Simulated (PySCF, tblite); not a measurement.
# CH8Cl2GeSi2: geometry, infrared bands and NMR shifts

What infrared bands and NMR shifts should CH8Cl2GeSi2 (`C[Si@](Cl)([GeH3])[SiH2]Cl`) show?

Programs: tblite 0.8.0 and PySCF 2.14.0, with density-fitted response routines of our own. Each step states its level of theory. These are calculated values for one molecule in the gas phase, unless marked as measured. Atoms count from 0, in the outputs and in this text.

### 1 Starting geometry

14 atoms, charge 0, multiplicity 1; geometry from: force field or distance geometry start.

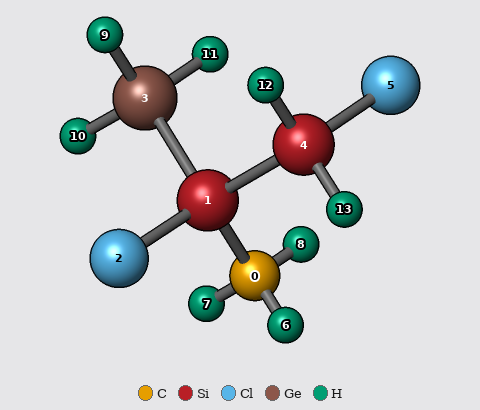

As it starts; carbon amber, silicon red, chlorine blue, germanium brown, hydrogen teal, atoms numbered.

### 2 Optimising the geometry with GFN2-xTB

Job settings and geometry (Å):

```
{"job": {"kind": "relax", "xc": "GFN2-xTB", "basis": "xTB"}, "charge": 0, "multiplicity": 1}
C     -0.399900     1.782100    -0.492600
Si    -0.156400     0.260900     0.537200
Cl    -0.486500     0.704200     2.564900
Ge     2.016600    -0.489500     0.272700
Si    -1.567500    -1.338300    -0.107100
Cl    -1.205800    -1.789600    -2.128000
H     -1.450300     2.146800    -0.373100
H      0.303100     2.580800    -0.160500
H     -0.218300     1.538200    -1.556900
H      2.221800    -1.768300     1.148900
H      3.001000     0.608900     0.728500
H      2.252500    -0.840900    -1.210000
H     -1.367600    -2.538000     0.716000
H     -2.943300    -0.857800     0.037900
```

Started as:

```console
$ OMP_NUM_THREADS=1 python probes_run.py task.json out
```

One launch serves the whole session: the jobs run in the order shown.

The program printed:

```text
step      E/eV     max force
  0    -565.10704    1.599
  1    -565.24608    0.806
  2    -565.33515    0.599
  3    -565.36521    0.472
  4    -565.41075    0.636
  5    -565.43887    0.458
  6    -565.46662    0.547
  7    -565.48641    0.484
  8    -565.50889    0.448
  9    -565.52398    0.397
 10    -565.53240    0.254
 11    -565.53598    0.195
 12    -565.53855    0.207
 13    -565.54158    0.146
 14    -565.54409    0.109
 15    -565.54564    0.123
 16    -565.54658    0.108
 17    -565.54743    0.077
 18    -565.54835    0.083
 19    -565.54926    0.084
 20    -565.55001    0.097
 21    -565.55054    0.069
 22    -565.55090    0.061
 23    -565.55119    0.045
 24    -565.55149    0.046
 25    -565.55180    0.052
 26    -565.55209    0.047
 27    -565.55230    0.045
 28    -565.55245    0.037
 29    -565.55263    0.040
 30    -565.55289    0.054
 31    -565.55323    0.070
 32    -565.55359    0.075
 33    -565.55389    0.061
 34    -565.55412    0.039
 35    -565.55430    0.048
 36    -565.55447    0.043
 37    -565.55463    0.054
 38    -565.55483    0.053
 39    -565.55510    0.051
 40    -565.55538    0.057
 41    -565.55559    0.036
 42    -565.55569    0.026
 43    -565.55577    0.029
 44    -565.55591    0.039
 45    -565.55614    0.057
 46    -565.55645    0.063
 47    -565.55669    0.050
 48    -565.55681    0.022
 49    -565.55687    0.019
 50    -565.55691    0.018
 51    -565.55697    0.019
 52    -565.55701    0.018
 53    -565.55704    0.019
 54    -565.55708    0.018
 55    -565.55712    0.025
 56    -565.55717    0.028
 57    -565.55722    0.020
 58    -565.55725    0.010
```

The steps of the relaxation: (not every step is listed)

```csv
step,energy from step 0 (eV),largest force (eV/Å)
0,0.0000,1.5990
1,-0.1390,0.8057
2,-0.2281,0.5992
3,-0.2582,0.4719
4,-0.3037,0.6357
5,-0.3318,0.4581
6,-0.3596,0.5470
7,-0.3794,0.4839
8,-0.4018,0.4482
12,-0.4315,0.2067
16,-0.4395,0.1079
20,-0.4430,0.0965
24,-0.4444,0.0465
28,-0.4454,0.0370
32,-0.4466,0.0753
36,-0.4474,0.0431
40,-0.4483,0.0574
44,-0.4489,0.0392
48,-0.4498,0.0220
52,-0.4500,0.0182
53,-0.4500,0.0193
54,-0.4500,0.0181
55,-0.4501,0.0249
56,-0.4501,0.0277
57,-0.4502,0.0201
58,-0.4502,0.0099
```

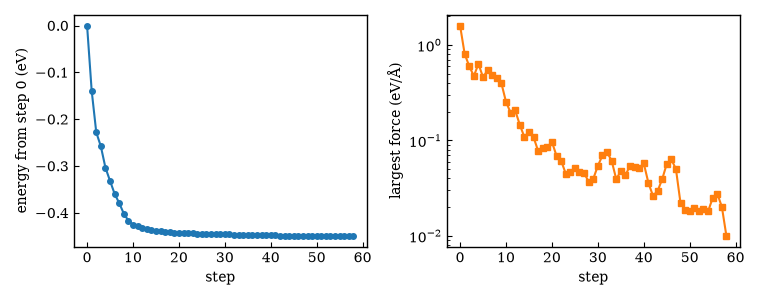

Energy and largest force along the relaxation.

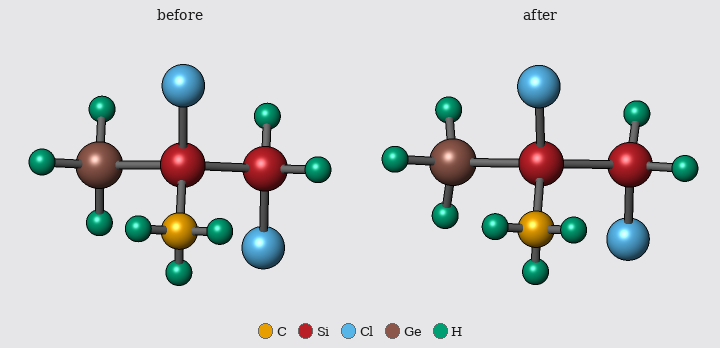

The geometry before (left) and after (right).

Close pairs (by a distance rule), those that changed most:

```csv
bond,before (Å),after (Å),change (Å)
Si1–Si4,2.228,2.335,+0.107
Si4–Cl5,2.102,2.023,-0.079
Ge3–H9,1.564,1.499,-0.065
C0–Si1,1.853,1.910,+0.057
Si1–Cl2,2.102,2.048,-0.053
Si1–Ge3,2.314,2.366,+0.052
Ge3–H10,1.544,1.500,-0.044
Ge3–H11,1.542,1.498,-0.044
```

The final coordinates are the input of the step that follows.

### 3 Vibrational analysis with GFN2-xTB

Job settings and geometry (Å):

```
{"job": {"kind": "ir", "xc": "GFN2-xTB", "basis": "xTB"}, "charge": 0, "multiplicity": 1}
C     -0.400330     1.845779    -0.485736
Si    -0.168175     0.226881     0.500798
Cl    -0.431149     0.688060     2.479018
Ge     2.090404    -0.446874     0.298130
Si    -1.723904    -1.408827    -0.097191
Cl    -1.357921    -1.901701    -2.025034
H     -1.399706     2.254851    -0.362719
H      0.308381     2.604941    -0.161468
H     -0.240969     1.676045    -1.547333
H      2.443515    -1.655237     1.111216
H      3.113283     0.565851     0.719728
H      2.504969    -0.818563    -1.092887
H     -1.615328    -2.648137     0.676417
H     -3.123748    -0.983542    -0.035106
```

The program printed:

```text
mode    cm-1     km/mol
  1      -3.9      0.48
  2      10.2      0.63
  3      49.0      1.07
  4      83.4      2.05
  5      92.8      3.18
  6     116.3      0.08
  7     127.5      1.90
  8     133.7     11.42
  9     162.7     16.18
 10     285.0      6.34
 11     352.1      7.60
 12     367.2     14.46
 13     390.7     18.93
 14     433.0     22.60
 15     470.9    115.09
 16     510.6      5.88
 17     561.6     11.35
 18     661.8    595.02
 19     721.1     41.94
 20     781.2    762.17
 21     790.9    129.67
 22     808.3     43.63
 23     817.2     75.51
 24     880.6    104.56
 25     885.9    138.43
 26    1361.0     19.56
 27    1467.4      2.29
 28    1470.5      0.48
 29    1946.4    193.25
 30    2031.7    456.07
 31    2041.5    431.29
 32    2211.8    278.59
 33    2235.2    114.18
 34    3017.0     15.98
 35    3030.4     14.85
 36    3033.1     15.72
```

Which atoms move in the most intense modes:

```
cm⁻¹  km/mol                                  atoms
 662   595.0                     H12 46 %, H13 41 %
 781   762.2  H9 17 %, H10 16 %, H11 15 %, H12 12 %
 791   129.7            H13 26 %, H12 26 %, H8 16 %
 886   138.4            H9 47 %, H10 38 %, H11 14 %
1946   193.2            H10 41 %, H9 30 %, H11 29 %
2032   456.1            H10 57 %, H9 29 %, H11 12 %
2042   431.3                      H11 58 %, H9 39 %
2212   278.6                     H12 58 %, H13 38 %
```

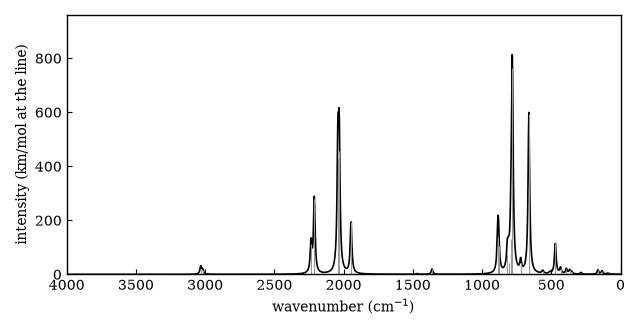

The infrared spectrum from these modes, unscaled. Lines are broadened to a width of 14 cm⁻¹ (Lorentzian).

### 4 Shielding tensors: PBE0/pcSseg-1

Settings changed since step 3:

```diff
@@ -1,2 +1,2 @@
-{"job": {"kind": "ir", "xc": "GFN2-xTB", "basis": "xTB"}, "charge": 0, "multiplicity": 1}
+{"job": {"kind": "nmr", "xc": "PBE0", "basis": "pcSseg-1"}, "charge": 0, "multiplicity": 1}
 C     -0.400330     1.845779    -0.485736
```

Method: GIAO PBE0/pcSseg-1 NMR shielding, non-relativistic, gas phase.

The program printed:

```text
coarse grid: 57832 points
cycle   1  E = -3618.1910683493  dE = -3.342e-01  |g| = 9.098e-01  |ddm| = 3.513e+00
cycle   2  E = -3618.1607492174  dE =  3.032e-02  |g| = 9.196e-01  |ddm| = 1.179e+00
cycle   3  E = -3618.2685356092  dE = -1.078e-01  |g| = 8.413e-02  |ddm| = 7.710e-01
cycle   4  E = -3618.2700534598  dE = -1.518e-03  |g| = 2.231e-02  |ddm| = 1.217e-01
cycle   5  E = -3618.2702000178  dE = -1.466e-04  |g| = 4.264e-03  |ddm| = 3.234e-02
cycle   6  E = -3618.2702033009  dE = -3.283e-06  |g| = 1.249e-03  |ddm| = 5.184e-03
final grid: 114568 points
cycle   7  E = -3618.2701829797  dE = -5.495e-08  |g| = 1.433e-03  |ddm| = 3.291e-03
cycle   8  E = -3618.2701829270  dE =  5.268e-08  |g| = 1.756e-03  |ddm| = 2.877e-03
cycle   9  E = -3618.2701832967  dE = -3.697e-07  |g| = 1.105e-04  |ddm| = 1.360e-03
cycle  10  E = -3618.2701832996  dE = -2.903e-09  |g| = 7.592e-06  |ddm| = 1.474e-04
cycle  11  E = -3618.2701832996  dE = -1.273e-11  |g| = 1.608e-06  |ddm| = 1.139e-05
converged SCF energy = -3618.2701832996

GIAO shielding tensors (ppm)
atom      isotropic    diamagn.    paramagn.     s11        s22        s33       span
  0 C      181.805     253.701     -71.896    168.714    184.710    191.990     23.275
  1 Si     341.454     877.991    -536.537    294.194    338.829    391.339     97.144
  2 Cl     990.084    1148.427    -158.343    955.116    970.538   1044.599     89.483
  3 Ge    1684.594    2757.416   -1072.822   1641.932   1668.230   1743.619    101.686
  4 Si     383.795     877.450    -493.656    350.010    359.557    441.816     91.807
  5 Cl    1060.008    1148.557     -88.549    993.551   1091.095   1095.379    101.828
  6 H       30.774      29.793       0.981     26.470     27.769     38.083     11.613
  7 H       30.709      30.091       0.618     26.261     28.892     36.973     10.712
  8 H       31.148      31.170      -0.022     26.753     28.862     37.829     11.076
  9 H       28.446      29.560      -1.114     21.843     23.029     40.466     18.623
 10 H       28.378      29.590      -1.212     21.748     23.023     40.362     18.615
 11 H       28.425      29.872      -1.447     21.385     23.588     40.301     18.916
 12 H       26.396      27.744      -1.348     22.518     25.306     31.365      8.848
 13 H       26.393      27.630      -1.237     22.235     25.298     31.647      9.412
```

Run time: 60 s. Hardware: 1 thread of Arm Neoverse N1, shared host; peak memory 0.83 GiB.

Shifts follow as δ = σ(reference) − σ, with reference shieldings (ppm) from runs at the same level and on the same kind of geometry: 1H TMS 31.72, 13C TMS 186.9, 29Si TMS 349.2, 73Ge GeMe4 1331, 35Cl HCl 950. The references are single molecules in the gas phase. Atoms listed in one row are averaged.

| atoms | environment | σ (ppm) | δ (ppm) |
| --- | --- | --- | --- |
| C0 | methyl carbon bonded to Si | 181.8 | 5.1 |
| H13 | hydrogen on a silicon bonded to Cl, Si | 26.39 | 5.32 |
| H12 | hydrogen on a silicon bonded to Cl, Si | 26.40 | 5.32 |
| H9, H10, H11 | hydrogen on a germanium bonded to Si | 28.42 | 3.30 |
| H6, H7, H8 | hydrogen on a methyl carbon bonded to Si | 30.88 | 0.84 |
| Si1 | silicon bonded to C, Cl, Ge, Si | 341.5 | 7.7 |
| Si4 | silicon bonded to Cl, Si, 2 H | 383.8 | -34.6 |
| Cl2 | chlorine bonded to Si | 990 | -40 |
| Cl5 | chlorine bonded to Si | 1060 | -110 |
| Ge3 | germanium bonded to Si, 3 H | 1685 | -354 |

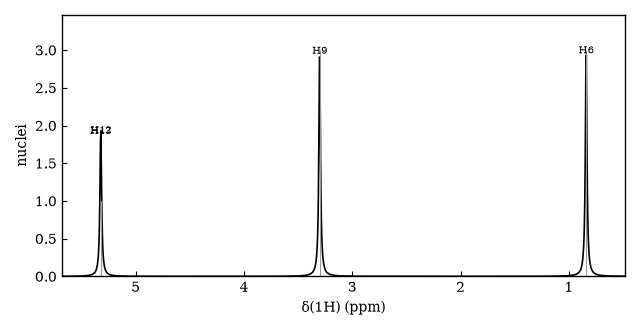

1H lines at the computed shifts, without couplings. Lines are broadened to a width of 0.02 ppm (Lorentzian).

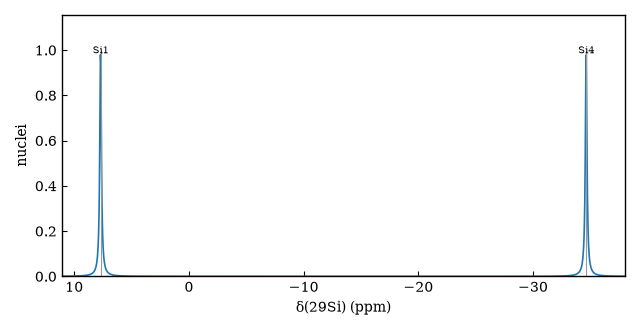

29Si lines at the computed shifts, without couplings. Lines are broadened to a width of 0.17 ppm (Lorentzian).

The run also stored atomic charges by several schemes (e):

```
atoms  Mulliken    IAO  Hirshfeld  ESP fit
   C0     -0.59  -0.70      -0.21    -0.55
  Si1      0.43   0.54       0.23     0.32
  Cl2     -0.31  -0.31      -0.13    -0.18
  Ge3     -0.11   0.17       0.19     0.02
  Si4      0.48   0.52       0.25     0.20
  Cl5     -0.31  -0.32      -0.12    -0.17
```

IAO charges:

C0 -0.70; Si1 0.54; Cl2 -0.31; Ge3 0.17; Si4 0.52; Cl5 -0.32; H6 0.16; H7 0.17; H8 0.17; H9 -0.07; H10 -0.06; H11 -0.07; H12 -0.10; H13 -0.10

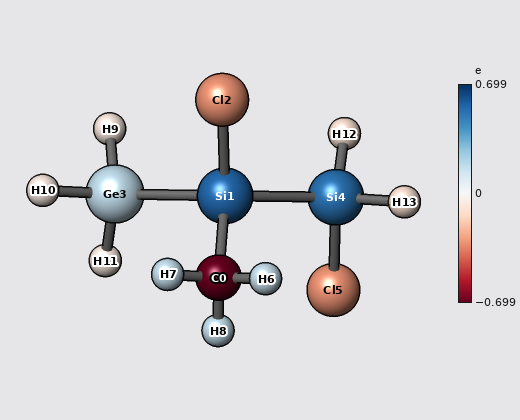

IAO charges, as colours on the atoms.

Mayer bond orders: C0–Si1 0.96, Si1–Cl2 0.94, Si1–Ge3 0.88, Si1–Si4 0.86, Si4–Cl5 0.94.

### 5 Results

| quantity | value |
| --- | --- |
| strongest single infrared mode (GFN2-xTB) | 781 cm⁻¹, 762 km/mol |
| zero-point energy (GFN2-xTB) | 49.1 kcal/mol |
| 13C shifts against TMS (PBE0/pcSseg-1) | 5.1 ppm |
| 1H shifts against TMS (PBE0/pcSseg-1, means over atoms taken as alike) | 5.32, 5.32, 3.30, 0.84 ppm |
| 29Si shifts against TMS (PBE0/pcSseg-1) | 7.7, -34.6 ppm |
| 35Cl shifts against HCl (PBE0/pcSseg-1) | -40, -110 ppm |
| 73Ge shifts against GeMe4 (PBE0/pcSseg-1) | -354 ppm |

In words: The optimisation took 58 steps and gained 0.450 eV; among the close pairs (by a distance rule), Si1–Si4 changed most, from 2.228 to 2.335 Å. The lowest mode is slightly imaginary (4i cm⁻¹), a soft motion within the noise of the Hessian, so the minimum is not strictly shown. The strongest single mode, at 781 cm⁻¹, is spread over several atoms, H9, H10, H11, H12 among them. Unscaled tight-binding wavenumbers are off by several per cent, some by more. Its intensities can rank the bands wrongly. Spin-orbit coupling is left out, which matters for shieldings and couplings at and beside the heavy atoms.
